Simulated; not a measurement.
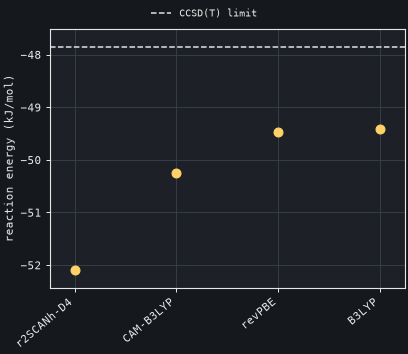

Electronic reaction energy of C₂H₈GeSe ([CH3][GeH2][Se]C) + AlHF₂ ([F][AlH][F]) → CH₃AlF₂Se (C[Se][Al]([F])[F]) + CH₆Ge ([CH3][GeH3]) (SMILES in brackets) at several levels (functionals in def2-TZVPP unless a basis is named), isolated molecules at PBE0-D4 triple-zeta geometries, minima by their frequencies, no zero-point or thermal terms. The line is frozen-core CCSD(T) at the basis limit (MP2 extrapolated from triple and quadruple zeta, plus CCSD(T) less MP2 in a smaller set). No dispersion term is added to CAM-B3LYP, revPBE and B3LYP.

Question: What do zero-point energy and temperature add?

Answer: Zero-point change 2.7 kJ/mol; at 298.15 K and 1 bar the CCSD(T) limit plus thermal terms gives an enthalpy of reaction of −44.8 and a free energy of −45.5 kJ/mol (harmonic PBE0-D4 modes, ideal gas).

Question: Which level comes closest to the line (CCSD(T) limit), and which misses most?

Answer: Closest B3LYP (−49.4 kJ/mol), against −47.9 kJ/mol; farthest r2SCANh-D4 (−52.1 kJ/mol).

Caveats: no scalar relativity up to krypton; outer-core shells are correlated without core-valence functions, which makes the correlated values less sure; one conformer of each flexible molecule.
